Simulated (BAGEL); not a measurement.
**C3H5Cl (2-chloropropene): HF/STO-3G (density fitting with cc-pvqz-jkfit)**

Aim: the vertical singlet–triplet gap of C3H5Cl (2-chloropropene) at HF/STO-3G (density fitting with cc-pvqz-jkfit), from 2 runs. 

Program for the calculation: BAGEL 1.2.2.

3 further runs of the same task are left out: 2 that didn't finish, 1 set aside as unsound or not needed.

## 1. The molecule

C3H5Cl has 9 atoms, charge 0, and is taken as a singlet. As SMILES, `C=C(C)Cl`. The coordinates come from a PBE0-D4/def2-TZVP relaxation.

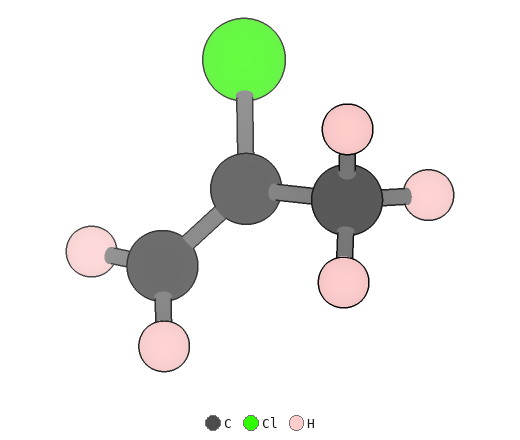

Viewed from a chosen angle; carbon dark grey, chlorine green, hydrogen pink.

## 2. A single-point energy at HF/STO-3G (density fitting with cc-pvqz-jkfit)

hf.json

```json
{ "bagel": [

{
  "title": "molecule",
  "basis": "sto-3g",
  "df_basis": "cc-pvqz-jkfit",
  "angstrom": "true",
  "geometry": [
    { "atom": "C", "xyz": [   -0.231310,    1.302260,   -0.474160 ] },
    { "atom": "C", "xyz": [   -0.190530,   -0.019610,   -0.427330 ] },
    { "atom": "C", "xyz": [    0.323140,   -0.847030,    0.695450 ] },
    { "atom": "Cl", "xyz": [   -0.777200,   -0.951810,   -1.773520 ] },
    { "atom": "H", "xyz": [   -0.621600,    1.834610,   -1.330690 ] },
    { "atom": "H", "xyz": [    0.135450,    1.878140,    0.367040 ] },
    { "atom": "H", "xyz": [   -0.459760,   -1.507750,    1.076110 ] },
    { "atom": "H", "xyz": [    1.148070,   -1.480680,    0.360190 ] },
    { "atom": "H", "xyz": [    0.673750,   -0.208140,    1.506920 ] }
  ]
},
{
  "title": "hf"
},
{
  "title": "print",
  "file": "orbitals.molden",
  "orbitals": "true"
}

]}
```

On the command line:

```console
$ BAGEL_NUM_THREADS=1 BAGEL hf.json > hf.out
```

The log of the run:

```text
* using 1 threads per process

  ===============================================================
  ===============================================================

  *** Geometry ***

  { "atom" : "C", "xyz" : [     -0.437113,      2.460915,     -0.896033 ] },
  { "atom" : "C", "xyz" : [     -0.360050,     -0.037058,     -0.807537 ] },
  { "atom" : "C", "xyz" : [      0.610646,     -1.600655,      1.314210 ] },
  { "atom" : "Cl", "xyz" : [     -1.468695,     -1.798660,     -3.351467 ] },
  { "atom" : "H", "xyz" : [     -1.174654,      3.466910,     -2.514640 ] },
  { "atom" : "H", "xyz" : [      0.255963,      3.549170,      0.693605 ] },
  { "atom" : "H", "xyz" : [     -0.868820,     -2.849235,      2.033553 ] },
  { "atom" : "H", "xyz" : [      2.169538,     -2.798080,      0.680660 ] },
  { "atom" : "H", "xyz" : [      1.273203,     -0.393328,      2.847666 ] },

  Number of auxiliary basis functions:      721

  Since a DF basis is specified, we compute 2- and 3-index integrals:
    o Being stored without compression. Storage requirement is 0.005 GB

  Number of basis functions:       29
  Number of electrons      :       40

    * METHOD: MOLECULE                             0.41

  *** RHF ***

  === Nuclear Repulsion ===
   149.7723814240

      * DIIS with orbital gradients will be used.

  === RHF iteration (sto-3g) ===
      0       -569.60956519          0.01235906           0.03
      1       -569.65635007          0.00547210           0.03
      2       -569.66320605          0.00116115           0.03
      3       -569.66375211          0.00022590           0.03
      4       -569.66377438          0.00005297           0.03
      5       -569.66377642          0.00001098           0.03
      6       -569.66377650          0.00000337           0.03
      7       -569.66377651          0.00000059           0.03
      8       -569.66377651          0.00000015           0.03
      9       -569.66377651          0.00000005           0.03
     10       -569.66377651          0.00000001           0.03
    * SCF iteration converged.

    * Permanent dipole moment:
           (   -0.306695,    -0.387744,    -0.700169) a.u.

    * METHOD: HF                                   0.43

    * METHOD: PRINT                                0.00

  ===============================================================
```

Run time: 1 s. Hardware: 1 thread of Arm Neoverse V2, shared host; peak memory 0.082 GiB.

## 3. The triplet, same level

input.json

```json
{ "bagel" : [

{
  "title" : "molecule",
  "basis" : "sto-3g",
  "df_basis" : "cc-pvqz-jkfit",
  "angstrom" : true,
  "geometry" : [
    { "atom" : "C", "xyz" : [      -0.231310,       1.302260,      -0.474160 ] },
    { "atom" : "C", "xyz" : [      -0.190530,      -0.019610,      -0.427330 ] },
    { "atom" : "C", "xyz" : [       0.323140,      -0.847030,       0.695450 ] },
    { "atom" : "Cl", "xyz" : [      -0.777200,      -0.951810,      -1.773520 ] },
    { "atom" : "H", "xyz" : [      -0.621600,       1.834610,      -1.330690 ] },
    { "atom" : "H", "xyz" : [       0.135450,       1.878140,       0.367040 ] },
    { "atom" : "H", "xyz" : [      -0.459760,      -1.507750,       1.076110 ] },
    { "atom" : "H", "xyz" : [       1.148070,      -1.480680,       0.360190 ] },
    { "atom" : "H", "xyz" : [       0.673750,      -0.208140,       1.506920 ] }
  ]
},

{
  "title" : "uhf",
  "nopen" : 2
},

{
  "title" : "print",
  "file" : "orbitals.molden",
  "orbitals" : true
}

]}
```

On the command line:

```console
$ BAGEL_NUM_THREADS=1 BAGEL input.json > input.out
```

The log of the run:

```text
* using 1 threads per process

  ===============================================================
  ===============================================================

  *** Geometry ***

  { "atom" : "C", "xyz" : [     -0.437113,      2.460915,     -0.896033 ] },
  { "atom" : "C", "xyz" : [     -0.360050,     -0.037058,     -0.807537 ] },
  { "atom" : "C", "xyz" : [      0.610646,     -1.600655,      1.314210 ] },
  { "atom" : "Cl", "xyz" : [     -1.468695,     -1.798660,     -3.351467 ] },
  { "atom" : "H", "xyz" : [     -1.174654,      3.466910,     -2.514640 ] },
  { "atom" : "H", "xyz" : [      0.255963,      3.549170,      0.693605 ] },
  { "atom" : "H", "xyz" : [     -0.868820,     -2.849235,      2.033553 ] },
  { "atom" : "H", "xyz" : [      2.169538,     -2.798080,      0.680660 ] },
  { "atom" : "H", "xyz" : [      1.273203,     -0.393328,      2.847666 ] },

  Number of auxiliary basis functions:      721

  Since a DF basis is specified, we compute 2- and 3-index integrals:
    o Being stored without compression. Storage requirement is 0.005 GB

  Number of basis functions:       29
  Number of electrons      :       40

    * METHOD: MOLECULE                             0.41

  *** Open-shell HF ***

  === Nuclear Repulsion ===
   149.7723814240

      * DIIS with orbital gradients will be used.

  === UHF iteration (sto-3g) ===
      0       -569.47634387          0.01939392           0.07
      1       -569.52547719          0.00562137           0.06
      2       -569.53073510          0.00191402           0.06
      3       -569.53188864          0.00073245           0.06
      4       -569.53226362          0.00020489           0.06
      5       -569.53234351          0.00002986           0.06
      6       -569.53235208          0.00000857           0.06
      7       -569.53235417          0.00000287           0.07
      8       -569.53235470          0.00000112           0.07
      9       -569.53235486          0.00000039           0.06
     10       -569.53235487          0.00000014           0.06
     11       -569.53235488          0.00000008           0.06
     12       -569.53235488          0.00000003           0.06
     13       -569.53235488          0.00000001           0.06
    * SCF iteration converged.

    * S^2 (UHF) is 2.0253

    * Permanent dipole moment:
           (   -0.291165,    -0.418476,    -0.666465) a.u.

    * METHOD: UHF                                  0.97

    * METHOD: PRINT                                0.00

  ===============================================================
```

It took 1.6 s on 1 thread of Arm Neoverse V2, shared host; peak memory 0.082 GiB.

## 4. Results

Level: HF/STO-3G (density fitting with cc-pvqz-jkfit).

| quantity | value |
| --- | --- |
| singlet: total energy | -569.66378 Eh |
| singlet: dipole moment | 2.18 D |
| singlet: HOMO energy | -8.56 eV |
| singlet: LUMO energy | 7.83 eV |
| singlet: HOMO–LUMO gap | 16.40 eV |
| triplet: total energy | -569.53235 Eh |
| triplet: dipole moment | 2.13 D |
| triplet: ⟨S²⟩ | 2.025 |
| vertical energy of the triplet above the singlet | 3.576 eV |

In words: At this shape the triplet lies 3.58 eV (82 kcal/mol) above the singlet. In a minimal basis such a difference can be off by several eV, whatever the method.
